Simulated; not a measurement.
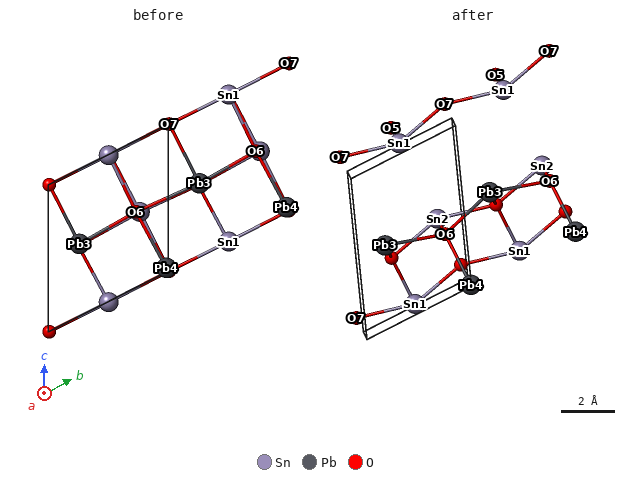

The structure of solid SnPbO2 (built on the MgZrN2-141 type type) before (left) and after (right) a relaxation, at one scale.

The picture is a ball-and-stick view of the cell of the calculation, reduced to other axes, repeated 1 × 2 × 1 with one cell outlined, seen along the a axis. Lengths and directions refer to the drawn axes.

Case: shaken.

All numbers below come from an electronic-structure code, DFT, PBEsol, plane waves, PAW.

Input
```yaml
crystal:
  lattice:
    - [-2.5723241359, 2.5608553308, 5.0344809866]
    - [2.5566203596, -2.5975323914, 5.0450377907]
    - [2.5788229587, 2.6040312142, -5.0529422127]
  atoms:
    - { symbol: Sn, position: [0.4974228953, 0.5044639327, 0.0067570814] }
    - { symbol: Sn, position: [0.2640766552, 0.7720685907, 0.5344155666] }
    - { symbol: Pb, position: [0.7505786817, 0.2482371393, 0.5069940512] }
    - { symbol: Pb, position: [0.0135655363, 0.0184879954, 0.0017155311] }
    - { symbol: O, position: [0.5003409578, -0.0048290507, 0.5161714772] }
    - { symbol: O, position: [0.2462463382, 0.2383415145, -0.031487762] }
    - { symbol: O, position: [1.0053150199, 0.5007480233, 0.5077906899] }
    - { symbol: O, position: [0.7320834865, 0.7392045846, -0.0113902171] }
kpoints:
  mp_grid: { grid: [6, 6, 6] }
hamiltonian:
  xc: pbesol
scf:
  occupations: { method: fermi_dirac, width: 0.05 }
relax:
  f_tol: 0.01
  cell: {}
  max_steps: 120
```

Launched with:
```bash
dft run input.yaml --threads 4 --pin off --max-ram 4608MiB --backend cpu --events-out ev --progress --plain --runs-dir out
```

### What changed between the two?

The largest moves relative to the cell, 0.98 Å, are those of O5 and O7. O7 goes along [−3 −1 2]. By element the largest moves are O 0.98 Å, Sn 0.40 Å, Pb 0.16 Å. The drawn cell changes as follows: a 5.135 → 5.630 Å (+9.6 %), b 5.165 → 4.506 Å (−12.8 %), c 6.199 → 6.681 Å (+7.8 %), α 65.7° → 70.3°, β 65.6° → 71.3°, γ 89.9° → 90.0°; the volume changes by +12.3 %. Near-neighbour distances that change, for instance: Sn2–O5 2.409 → 3.920 Å, Sn1–O6 2.418 → 3.920 Å, Pb3–O7 2.552 → 3.904 Å, Pb4–O8 2.760 → 3.904 Å. Bonds break, among them: Pb3–O7 (2.55 → 3.90 Å), Pb3–O8 (2.55 → 3.42 Å), Pb4–O7 (2.58 → 3.42 Å), Sn1–O6 (2.42 → 3.92 Å). Bond angles that change, for instance: Sn2–O7–Pb4 88.5° → 123.4°, Sn1–O5–Pb3 88.7° → 123.3°, Sn1–O8–Pb3 89.7° → 123.4°. The space group (tolerance 0.01 Å) goes from P1 (No. 1) to C2/m (No. 12). The energy falls by 302 meV per atom in 48 accepted moves (61 points after the start). The largest force component goes from 0.81 to 0.0043 eV/Å. Pressure: 0.23 GPa at the start and 0.01 GPa at the end. The line search rejected the trial steps at points 7, 12, 17, 34, 37, 43, 47, 53 and more of the run. The SCF was repeated 4 times at an unchanged geometry on a basis and grid sized afresh for the cell, which shifted the energy by 13.9 meV per atom at most.

Time and hardware: the PBEsol relaxation behind this (8 atoms in its input) took 15 min (wall time) on 4 threads of Arm Neoverse V2, with a peak memory of 1 GiB. The host was shared with other jobs. The program was a development build.
